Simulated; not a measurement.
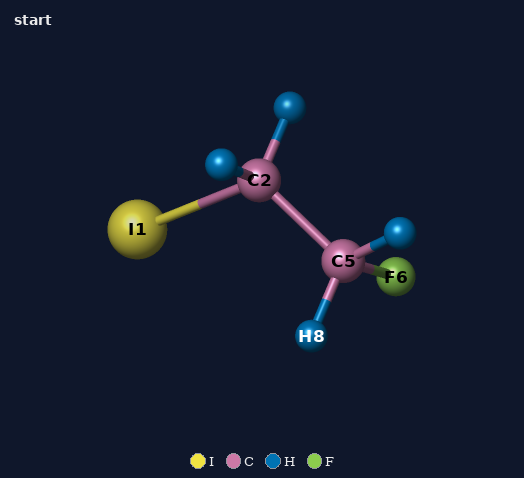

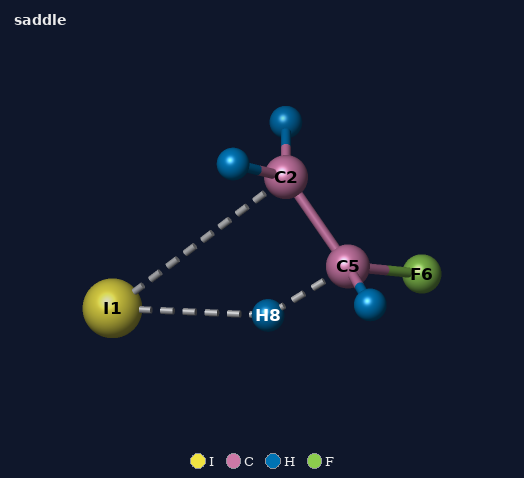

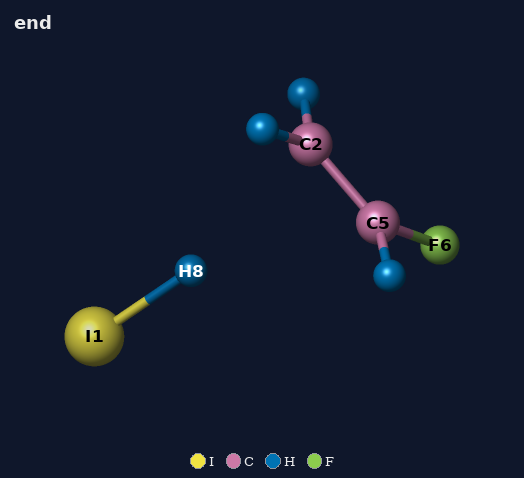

A saddle point and the two end points reached downhill from it. Broken sticks mark bonds that form or break. Charge 0, singlet. Geometries: PBE0-D4/def2-TZVP; all other levels are single points on them, and energies count from the start as drawn. Program: an electronic-structure code, core potentials on I. In CBS estimates cores are frozen, and CCSD(T) − MP2 is taken in the smaller basis.

Which bonds form and which break from start to end?

Answer. Formed: I1–H8; broken: I1–C2, C5–H8. At the saddle point I1···H8 is 2.14 Å, I1···C2 is 3.02 Å, C5···H8 is 1.26 Å.

Give the electronic barrier and the reaction energy from start to end in kJ/mol (no zero-point energy) with CCSD(T)/CBS (MP2 limit from def2-TZVPP and def2-QZVPP plus CCSD(T) − MP2); PBE0-D4/def2-TZVPP; RHF-CCSD(T) (frozen core)/def2-TZVPP; BHLYP-D4/def2-TZVPP; B3LYP-D4/def2-TZVPP; ωB97X-V/def2-TZVPP.

```json
{"level": "CCSD(T)/CBS (MP2 limit from def2-TZVPP and def2-QZVPP plus CCSD(T) − MP2)", "barrier": "272.5", "reaction energy": "+88.4"}
{"level": "PBE0-D4/def2-TZVPP", "barrier": "254.5", "reaction energy": "+91.3"}
{"level": "RHF-CCSD(T) (frozen core)/def2-TZVPP", "barrier": "276.6", "reaction energy": "+83.2"}
{"level": "BHLYP-D4/def2-TZVPP", "barrier": "273.8", "reaction energy": "+86.5"}
{"level": "B3LYP-D4/def2-TZVPP", "barrier": "241.6", "reaction energy": "+75.1"}
{"level": "ωB97X-V/def2-TZVPP", "barrier": "285.2", "reaction energy": "+92.2"}
```

Wall time of the runs with 8 atoms in the input, where recorded: B3LYP-D4/def2-TZVPP (3 runs), 1.3 to 1.6 s each; PBE0-D4/def2-TZVPP (3 runs), 1.4 to 1.7 s each; BHLYP-D4/def2-TZVPP (3 runs), 1.8 to 1.9 s each; wB97X-V/def2-TZVPP (3 runs), 4.1 to 5 s each; CCSD(T)/def2-TZVPP (3 runs), 70 to 84 s each. They ran on 4 threads (processor not recorded). This isn't a like-for-like benchmark. The program was a development build.
